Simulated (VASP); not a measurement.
# From one sheet to two: 1T-ZrS2 monolayer, part 5 of 9

What are the lattice, gap and band positions of 1T-ZrS2 monolayer, and what does a second sheet change?

VASP 6.6.1, plane waves and PAW; the level of theory is named at each step.

So far, least gap on mesh and path (eV): step 4 (vacuum level and density of states) 1.51.

### 7. With spin-orbit coupling

This step: r2SCAN with rVV10, spin-orbit coupling; plane waves and PAW (Zr_sv, S) (VASP 6.6.1).

For heavy elements spin-orbit coupling shifts the highest filled levels.

INCAR

```
SYSTEM = ZrS2
PREC = Normal
ENCUT = 350
EDIFF = 1E-06
NELM = 120
ISMEAR = 0
SIGMA = 0.03
LREAL = .FALSE.
ALGO = Normal
METAGGA = R2SCAN
LUSE_VDW = .TRUE.
IVDW_NL = 2
BPARAM = 11.95
CPARAM = 0.0093
LASPH = .TRUE.
LNONCOLLINEAR = .TRUE.
MAGMOM = 0 0 0 0 0 0 0 0 0
NBANDS = 36
GGA_COMPAT = .FALSE.
LSORBIT = .TRUE.
LMAXMIX = 4
LWAVE = .FALSE.
LCHARG = .FALSE.
KPAR = 4
IDIPOL = 3
LDIPOL = .TRUE.
DIPOL = 0.5 0.5 0.5
```

POSCAR

```
ZrS2
1.0
    3.6739216402      0.0000000000      0.0000000000
   -1.8369608201      3.1817094719      0.0000000000
    0.0000000000      0.0000000000     22.0000000000
Zr S
1 2
Direct
    0.0000000000      0.0000000000      0.5000000000
    0.3333333333      0.6666666667      0.4343828352
    0.6666666667      0.3333333333      0.5656171648
```

KPOINTS

```
Automatic mesh
0
Gamma
9 9 1
0 0 0
```

KPOINTS_OPT

```
Line mode
14
Line-mode
Reciprocal
  0.00000000   0.00000000   0.00000000 GAMMA
  0.50000000   0.00000000   0.00000000 M

  0.50000000   0.00000000   0.00000000 M
  0.33333333   0.33333333   0.00000000 K

  0.33333333   0.33333333   0.00000000 K
  0.00000000   0.00000000   0.00000000 GAMMA
```

Potentials, in the order of the species: Zr_sv and S (PBE family, release 64).

Run with:

```bash
$ mpirun -np 4 vasp_ncl
```

The log of the run:

```text
[... set-up lines as in an earlier step ...]
 entering main loop
       N       E                     dE             d eps       ncg     rms          rms(c)
Total rVV10 correction in eV:      0.6513294    24.9436340
Total rVV10 correction in eV:      0.6513294    24.9436340
Total rVV10 correction in eV:      0.6513294    24.9436340
Total rVV10 correction in eV:      0.6513294    24.9436340
DAV:   1     0.143109854012E+03    0.14311E+03   -0.85247E+03  1072   0.757E+02
DAV:   2    -0.304002131954E+02   -0.17351E+03   -0.16751E+03  1196   0.227E+02
DAV:   3    -0.518458794491E+02   -0.21446E+02   -0.21221E+02  1296   0.709E+01
DAV:   4    -0.536490163804E+02   -0.18031E+01   -0.17878E+01  1428   0.176E+01
DAV:   5    -0.537118822036E+02   -0.62866E-01   -0.62839E-01  1256   0.266E+00    0.183E+01
Total rVV10 correction in eV:      0.6598099    24.9452650
Total rVV10 correction in eV:      0.6598099    24.9452650
Total rVV10 correction in eV:      0.6598099    24.9452650
Total rVV10 correction in eV:      0.6598099    24.9452650
DAV:   6    -0.434834218012E+02    0.10228E+02   -0.63293E+00  1216   0.189E+01    0.815E+00
Total rVV10 correction in eV:      0.6641257    24.9448681
Total rVV10 correction in eV:      0.6641257    24.9448681
Total rVV10 correction in eV:      0.6641257    24.9448681
Total rVV10 correction in eV:      0.6641257    24.9448681
DAV:   7    -0.434620639129E+02    0.21358E-01   -0.61488E-01  1136   0.579E+00    0.399E+00
Total rVV10 correction in eV:      0.6664480    24.9448637
Total rVV10 correction in eV:      0.6664480    24.9448637
Total rVV10 correction in eV:      0.6664480    24.9448637
Total rVV10 correction in eV:      0.6664480    24.9448637
DAV:   8    -0.434986934390E+02   -0.36630E-01   -0.13235E-01  1256   0.225E+00    0.510E-01
Total rVV10 correction in eV:      0.6681471    24.9447841
Total rVV10 correction in eV:      0.6681471    24.9447841
Total rVV10 correction in eV:      0.6681471    24.9447841
Total rVV10 correction in eV:      0.6681471    24.9447841
DAV:   9    -0.434988698829E+02   -0.17644E-03   -0.17865E-02  1064   0.823E-01    0.622E-01
Total rVV10 correction in eV:      0.6688410    24.9448169
Total rVV10 correction in eV:      0.6688410    24.9448169
Total rVV10 correction in eV:      0.6688410    24.9448169
Total rVV10 correction in eV:      0.6688410    24.9448169
DAV:  10    -0.434997847749E+02   -0.91489E-03   -0.12225E-03  1192   0.208E-01    0.397E-01
Total rVV10 correction in eV:      0.6700334    24.9448376
Total rVV10 correction in eV:      0.6700334    24.9448376
Total rVV10 correction in eV:      0.6700334    24.9448376
Total rVV10 correction in eV:      0.6700334    24.9448376
DAV:  11    -0.435002832695E+02   -0.49849E-03   -0.68160E-04  1060   0.211E-01    0.138E-01
Total rVV10 correction in eV:      0.6705961    24.9447872
Total rVV10 correction in eV:      0.6705961    24.9447872
Total rVV10 correction in eV:      0.6705961    24.9447872
Total rVV10 correction in eV:      0.6705961    24.9447872
DAV:  12    -0.435005139175E+02   -0.23065E-03   -0.14638E-04  1172   0.750E-02    0.327E-02
Total rVV10 correction in eV:      0.6710472    24.9447176
Total rVV10 correction in eV:      0.6710472    24.9447176
Total rVV10 correction in eV:      0.6710472    24.9447176
Total rVV10 correction in eV:      0.6710472    24.9447176
DAV:  13    -0.435007823768E+02   -0.26846E-03   -0.44282E-05  1084   0.418E-02    0.208E-02
Total rVV10 correction in eV:      0.6718562    24.9444949
Total rVV10 correction in eV:      0.6718562    24.9444949
Total rVV10 correction in eV:      0.6718562    24.9444949
Total rVV10 correction in eV:      0.6718562    24.9444949
DAV:  14    -0.435015436729E+02   -0.76130E-03   -0.16647E-04  1064   0.644E-02    0.190E-02
Total rVV10 correction in eV:      0.6722758    24.9442397
Total rVV10 correction in eV:      0.6722758    24.9442397
Total rVV10 correction in eV:      0.6722758    24.9442397
Total rVV10 correction in eV:      0.6722758    24.9442397
DAV:  15    -0.435022205040E+02   -0.67683E-03   -0.11712E-04  1064   0.552E-02    0.982E-03
Total rVV10 correction in eV:      0.6723727    24.9440351
Total rVV10 correction in eV:      0.6723727    24.9440351
Total rVV10 correction in eV:      0.6723727    24.9440351
Total rVV10 correction in eV:      0.6723727    24.9440351
DAV:  16    -0.435025959402E+02   -0.37544E-03   -0.66315E-05   972   0.510E-02    0.993E-03
Total rVV10 correction in eV:      0.6723167    24.9438586
Total rVV10 correction in eV:      0.6723167    24.9438586
Total rVV10 correction in eV:      0.6723167    24.9438586
Total rVV10 correction in eV:      0.6723167    24.9438586
DAV:  17    -0.435027906359E+02   -0.19470E-03   -0.30070E-05  1068   0.483E-02    0.505E-03
Total rVV10 correction in eV:      0.6722528    24.9437370
Total rVV10 correction in eV:      0.6722528    24.9437370
Total rVV10 correction in eV:      0.6722528    24.9437370
Total rVV10 correction in eV:      0.6722528    24.9437370
DAV:  18    -0.435028758242E+02   -0.85188E-04   -0.56451E-05   932   0.594E-02    0.220E-03
Total rVV10 correction in eV:      0.6722312    24.9436956
Total rVV10 correction in eV:      0.6722312    24.9436956
Total rVV10 correction in eV:      0.6722312    24.9436956
Total rVV10 correction in eV:      0.6722312    24.9436956
DAV:  19    -0.435029024222E+02   -0.26598E-04   -0.31837E-05   860   0.397E-02    0.156E-03
Total rVV10 correction in eV:      0.6722120    24.9436623
Total rVV10 correction in eV:      0.6722120    24.9436623
Total rVV10 correction in eV:      0.6722120    24.9436623
Total rVV10 correction in eV:      0.6722120    24.9436623
DAV:  20    -0.435029192021E+02   -0.16780E-04   -0.13599E-05   864   0.358E-02    0.924E-04
Total rVV10 correction in eV:      0.6722049    24.9436510
Total rVV10 correction in eV:      0.6722049    24.9436510
Total rVV10 correction in eV:      0.6722049    24.9436510
Total rVV10 correction in eV:      0.6722049    24.9436510
DAV:  21    -0.435029226775E+02   -0.34754E-05   -0.34458E-05   816   0.516E-02    0.914E-04
Total rVV10 correction in eV:      0.6721991    24.9436454
Total rVV10 correction in eV:      0.6721991    24.9436454
Total rVV10 correction in eV:      0.6721991    24.9436454
Total rVV10 correction in eV:      0.6721991    24.9436454
DAV:  22    -0.435029289132E+02   -0.62357E-05   -0.25599E-05   808   0.479E-02    0.660E-04
Total rVV10 correction in eV:      0.6721977    24.9436468
Total rVV10 correction in eV:      0.6721977    24.9436468
Total rVV10 correction in eV:      0.6721977    24.9436468
Total rVV10 correction in eV:      0.6721977    24.9436468
DAV:  23    -0.435029336518E+02   -0.47386E-05   -0.22639E-05   784   0.448E-02    0.488E-04
[...]
Total rVV10 correction in eV:      0.6721986    24.9436614
DAV:  30    -0.435029906529E+02   -0.10590E-04   -0.21160E-04   768   0.119E-01    0.525E-03
Total rVV10 correction in eV:      0.6721990    24.9436679
Total rVV10 correction in eV:      0.6721990    24.9436679
Total rVV10 correction in eV:      0.6721990    24.9436679
Total rVV10 correction in eV:      0.6721990    24.9436679
DAV:  31    -0.435030060975E+02   -0.15445E-04   -0.28318E-04   768   0.144E-01    0.639E-03
Total rVV10 correction in eV:      0.6721995    24.9436763
Total rVV10 correction in eV:      0.6721995    24.9436763
Total rVV10 correction in eV:      0.6721995    24.9436763
Total rVV10 correction in eV:      0.6721995    24.9436763
DAV:  32    -0.435030082253E+02   -0.21277E-05   -0.24408E-04   768   0.137E-01    0.757E-03
Total rVV10 correction in eV:      0.6722001    24.9436878
Total rVV10 correction in eV:      0.6722001    24.9436878
Total rVV10 correction in eV:      0.6722001    24.9436878
Total rVV10 correction in eV:      0.6722001    24.9436878
DAV:  33    -0.435030487794E+02   -0.40554E-04   -0.13438E-04   768   0.992E-02    0.835E-03
Total rVV10 correction in eV:      0.6722003    24.9436940
Total rVV10 correction in eV:      0.6722003    24.9436940
Total rVV10 correction in eV:      0.6722003    24.9436940
Total rVV10 correction in eV:      0.6722003    24.9436940
DAV:  34    -0.435030793874E+02   -0.30608E-04   -0.74555E-05   776   0.774E-02    0.884E-03
Total rVV10 correction in eV:      0.6722005    24.9436972
Total rVV10 correction in eV:      0.6722005    24.9436972
Total rVV10 correction in eV:      0.6722005    24.9436972
Total rVV10 correction in eV:      0.6722005    24.9436972
DAV:  35    -0.435030954029E+02   -0.16016E-04   -0.45122E-05   824   0.611E-02    0.918E-03
Total rVV10 correction in eV:      0.6722007    24.9436993
Total rVV10 correction in eV:      0.6722007    24.9436993
Total rVV10 correction in eV:      0.6722007    24.9436993
Total rVV10 correction in eV:      0.6722007    24.9436993
DAV:  36    -0.435031008145E+02   -0.54116E-05   -0.28407E-05   784   0.481E-02    0.947E-03
Total rVV10 correction in eV:      0.6722007    24.9437010
Total rVV10 correction in eV:      0.6722007    24.9437010
Total rVV10 correction in eV:      0.6722007    24.9437010
Total rVV10 correction in eV:      0.6722007    24.9437010
DAV:  37    -0.435030907884E+02    0.10026E-04   -0.15409E-05   776   0.367E-02    0.959E-03
Total rVV10 correction in eV:      0.6722007    24.9437021
Total rVV10 correction in eV:      0.6722007    24.9437021
Total rVV10 correction in eV:      0.6722007    24.9437021
Total rVV10 correction in eV:      0.6722007    24.9437021
DAV:  38    -0.435030718636E+02    0.18925E-04   -0.78416E-06   776   0.262E-02    0.957E-03
Total rVV10 correction in eV:      0.6722006    24.9437021
Total rVV10 correction in eV:      0.6722006    24.9437021
Total rVV10 correction in eV:      0.6722006    24.9437021
Total rVV10 correction in eV:      0.6722006    24.9437021
DAV:  39    -0.435030567710E+02    0.15093E-04   -0.63964E-06   776   0.251E-02    0.955E-03
Total rVV10 correction in eV:      0.6722007    24.9437035
Total rVV10 correction in eV:      0.6722007    24.9437035
Total rVV10 correction in eV:      0.6722007    24.9437035
Total rVV10 correction in eV:      0.6722007    24.9437035
DAV:  40    -0.435030368885E+02    0.19882E-04   -0.80751E-06   776   0.259E-02    0.945E-03
Total rVV10 correction in eV:      0.6722007    24.9437041
Total rVV10 correction in eV:      0.6722007    24.9437041
Total rVV10 correction in eV:      0.6722007    24.9437041
Total rVV10 correction in eV:      0.6722007    24.9437041
DAV:  41    -0.435030289505E+02    0.79380E-05   -0.35392E-06   776   0.187E-02    0.942E-03
Total rVV10 correction in eV:      0.6722008    24.9437054
Total rVV10 correction in eV:      0.6722008    24.9437054
Total rVV10 correction in eV:      0.6722008    24.9437054
Total rVV10 correction in eV:      0.6722008    24.9437054
DAV:  42    -0.435030446832E+02   -0.15733E-04   -0.59098E-06   776   0.214E-02    0.950E-03
Total rVV10 correction in eV:      0.6722008    24.9437061
Total rVV10 correction in eV:      0.6722008    24.9437061
Total rVV10 correction in eV:      0.6722008    24.9437061
Total rVV10 correction in eV:      0.6722008    24.9437061
DAV:  43    -0.435030576049E+02   -0.12922E-04   -0.43457E-06   776   0.188E-02    0.960E-03
Total rVV10 correction in eV:      0.6722008    24.9437069
Total rVV10 correction in eV:      0.6722008    24.9437069
Total rVV10 correction in eV:      0.6722008    24.9437069
Total rVV10 correction in eV:      0.6722008    24.9437069
DAV:  44    -0.435030532220E+02    0.43829E-05   -0.15102E-06   744   0.135E-02    0.956E-03
Total rVV10 correction in eV:      0.6722008    24.9437075
Total rVV10 correction in eV:      0.6722008    24.9437075
Total rVV10 correction in eV:      0.6722008    24.9437075
Total rVV10 correction in eV:      0.6722008    24.9437075
DAV:  45    -0.435030513386E+02    0.18834E-05   -0.15991E-06   740   0.144E-02    0.956E-03
Total rVV10 correction in eV:      0.6722009    24.9437079
Total rVV10 correction in eV:      0.6722009    24.9437079
Total rVV10 correction in eV:      0.6722009    24.9437079
Total rVV10 correction in eV:      0.6722009    24.9437079
DAV:  46    -0.435030482477E+02    0.30909E-05   -0.12469E-06   720   0.126E-02    0.952E-03
Total rVV10 correction in eV:      0.6722009    24.9437078
Total rVV10 correction in eV:      0.6722009    24.9437078
Total rVV10 correction in eV:      0.6722009    24.9437078
Total rVV10 correction in eV:      0.6722009    24.9437078
DAV:  47    -0.435030433200E+02    0.49276E-05   -0.13895E-06   728   0.132E-02    0.948E-03
Total rVV10 correction in eV:      0.6722009    24.9437079
Total rVV10 correction in eV:      0.6722009    24.9437079
Total rVV10 correction in eV:      0.6722009    24.9437079
Total rVV10 correction in eV:      0.6722009    24.9437079
DAV:  48    -0.435030391701E+02    0.41499E-05   -0.12607E-06   720   0.129E-02    0.945E-03
Total rVV10 correction in eV:      0.6722009    24.9437080
Total rVV10 correction in eV:      0.6722009    24.9437080
Total rVV10 correction in eV:      0.6722009    24.9437080
Total rVV10 correction in eV:      0.6722009    24.9437080
DAV:  49    -0.435030392873E+02   -0.11723E-06   -0.13272E-06   728   0.132E-02
Total rVV10 correction in eV:      0.6722024    24.9436501
Total rVV10 correction in eV:      0.6722024    24.9436501
Total rVV10 correction in eV:      0.6722024    24.9436501
Total rVV10 correction in eV:      0.6722024    24.9436501
Total rVV10 correction in eV:      0.6722009    24.9437080
Total rVV10 correction in eV:      0.6722009    24.9437080
Total rVV10 correction in eV:      0.6722009    24.9437080
Total rVV10 correction in eV:      0.6722009    24.9437080
   1 F= -.43503039E+02 E0= -.43503039E+02  d E =-.371554E-43  mag=    -0.0000    -0.0000    -0.0000
 Start KPOINTS_OPT (optional k-point list driver)
k-point batch [1-12\42]
       N       E                     dE             ncg
DAV:   1    -0.290433786235E+04   -0.55835E+04     1096
DAV:   2    -0.491390247785E+04   -0.20096E+04     1184
DAV:   3    -0.517134532127E+04   -0.25744E+03     1332
DAV:   4    -0.518744827728E+04   -0.16103E+02     1312
DAV:   5    -0.518802838154E+04   -0.58010E+00     1316
DAV:   6    -0.518803685794E+04   -0.84764E-02     1200
DAV:   7    -0.518803710614E+04   -0.24820E-03     1332
DAV:   8    -0.518803711426E+04   -0.81178E-05     1180
DAV:   9    -0.518803711446E+04   -0.20477E-06      860
[...]
k-point batch [37-42\42]
       N       E                     dE             ncg
DAV:   1     0.159247846164E+04   -0.17050E+04      528
DAV:   2     0.509241783172E+03   -0.10832E+04      576
DAV:   3     0.369552336533E+03   -0.13969E+03      628
DAV:   4     0.357660667409E+03   -0.11892E+02      728
DAV:   5     0.357301235593E+03   -0.35943E+00      644
DAV:   6     0.357295514722E+03   -0.57209E-02      636
DAV:   7     0.357295333974E+03   -0.18075E-03      680
DAV:   8     0.357295329023E+03   -0.49503E-05      632
DAV:   9     0.357295328887E+03   -0.13661E-06      412
```

It took 20 min on 4 MPI ranks of Intel Xeon Platinum 8259CL at 2.50GHz (Skylake/Cascade Lake), shared host; peak memory 2.7 GiB; 79 min of CPU time.

Parts of OUTCAR (step 7):

```text
   k-points           NKPTS =     12   k-points in BZ     NKDIM =     12   number of bands    NBANDS=     36

   NELECT =      24.0000    total number of electrons

 dipolmoment           0.000000      0.000000     -0.000000 electrons x Angstroem

 E-fermi :  -3.5217

 k-point     1 :       0.0000    0.0000    0.0000
  band No.  band energies     occupation
    ...
     20      -4.6663      1.00000
     21      -3.8906      1.00000
     22      -3.8905      1.00000
     23      -3.8088      1.00000
     24      -3.8087      1.00000
     25      -1.8315      0.00000
     26      -1.8315      0.00000
     27      -1.8273      0.00000
     28      -1.8273      0.00000
     29      -0.7990      0.00000
    ...

  Total        0.0225043      0.0225043     -0.0927221     -0.0000000      0.0000000      0.0000000
  in kB        0.1402049      0.1402049     -0.5776713     -0.0000000      0.0000000      0.0000000
  external PRESSURE =      -0.0990872 kB  Pullay stress =       0.0000000 kB

 POSITION                                       TOTAL-FORCE (eV/Angst)
 -----------------------------------------------------------------------------------
      0.00000      0.00000     11.00000        -0.000000      0.000000      0.000000
     -0.00000      2.12114      9.55642        -0.000000     -0.000000     -0.002683
      1.83696      1.06057     12.44358         0.000000      0.000000      0.002683
 -----------------------------------------------------------------------------------
    total drift:                               -0.000000      0.000000     -0.000000

  FREE ENERGIE OF THE ION-ELECTRON SYSTEM (eV)
  ---------------------------------------------------
  free  energy   TOTEN  =       -43.5030392873 eV

  energy  without entropy=      -43.5030392873  energy(sigma->0) =      -43.50303929

 vacuum level on the upper side and lower side of the slab         2.948         2.948

 Spin-Orbit-Coupling matrix elements
 Ion:    1  E_soc:     -0.1296100
 Ion:    2  E_soc:     -0.0019753
 Ion:    3  E_soc:     -0.0019753

[... 7 parts as in an earlier step ...]

[... 8 further parts left out ...]
```

Numbers from this step:

* electronic cycles: 49
* free energy (TOTEN): -43.50 eV
* Fermi energy: -3.522 eV
* least gap on mesh and path: 1.470 eV
* least direct gap on mesh and path: 1.977 eV
* dipole moment: 0, 0, 0 e·Å

On-site spin-orbit energy by atom:

| atom | on-site spin-orbit energy (eV) |
| --- | --- |
| Zr1 | -0.130 |
| S2 | -0.002 |
| S3 | -0.002 |

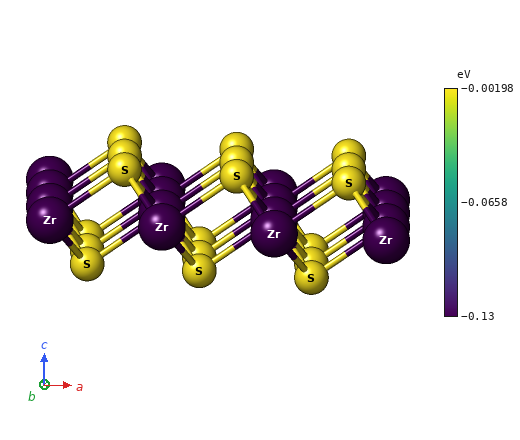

Atoms coloured by on-site spin-orbit energy. 3×3×1 cells are drawn. Some periodic images of atoms are drawn too.

Electronic bands along the path, in eV, zero at the valence-band top; v1 is the highest filled band, c1 the lowest empty one:

| point | v4 | v3 | v2 | v1 | c1 | c2 | c3 | c4 |
| --- | --- | --- | --- | --- | --- | --- | --- | --- |
| Γ | -0.08 | -0.08 | 0.00 | 0.00 | 1.98 | 1.98 | 1.98 | 1.98 |
| M | -1.21 | -1.21 | -1.00 | -1.00 | 1.47 | 1.47 | 3.74 | 3.74 |
| K | -1.87 | -1.86 | -1.60 | -1.60 | 2.73 | 2.73 | 3.50 | 3.50 |
| Γ | -0.08 | -0.08 | 0.00 | 0.00 | 1.98 | 1.98 | 1.98 | 1.98 |

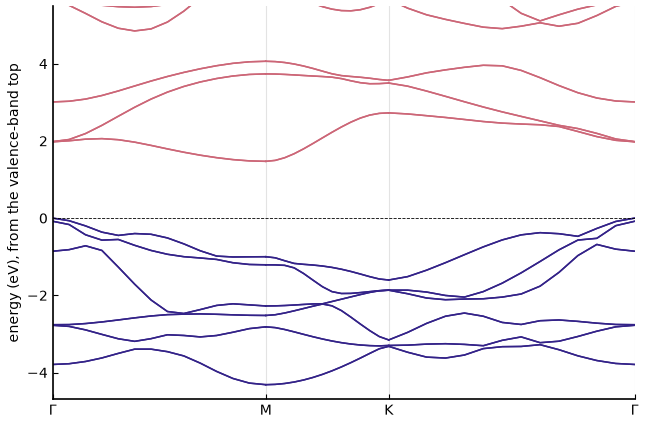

Electronic bands along the path; lines of filled and empty bands in two colours.

[end of part 5 of 9]

[Lines on the potential files, build, host, timing and source positions are cut from VASP's logs without a mark.]

[Logs are printed without paths, hosts, clocks, repeated set-up lines and the standing remarks that a program may print on its own settings, such as how far it seeks lower states.]

[Hosts, paths, dates, database ids (printed as entryN), source tags and the programs' standing remarks are cut or masked in the printed files.]

[Runs that stopped without an error message from VASP are left out.]

[In band tables of VASP the shares of atoms and orbitals are scaled to a sum of 1 inside the atoms' spheres.]
